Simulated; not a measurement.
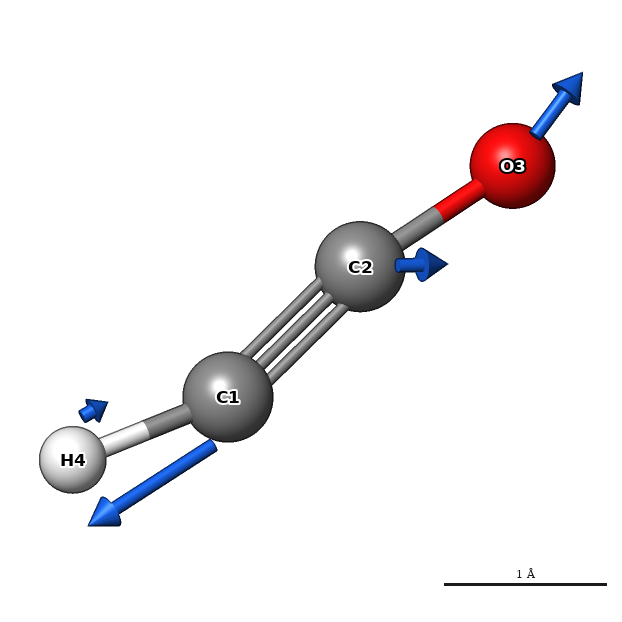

Arrows show the forces on the atoms, 0.3 Å of arrow for 1 eV/Å; forces under a tenth of the largest aren't drawn. The species has charge −1 and is a spin singlet. Level of theory: BHLYP-D4/def2-TZVPPD.

On which atom is the force largest, and how large is it?

On C1: 3.26 eV/Å.

List the force components in the frame of the picture (x right, y up, z towards the viewer), in eV/Å.

```csv
atom,Fx,Fy,Fz
C1,−2.59,−1.67,1.07
C2,1.06,0.03,−0.49
O3,0.99,1.32,−0.43
H4,0.54,0.31,−0.14
```

Cost: the BHLYP-D4/def2-TZVPPD run behind this (4 atoms in its input) took 0.7 s of wall time on 4 threads (processor not recorded). The program was a development build.
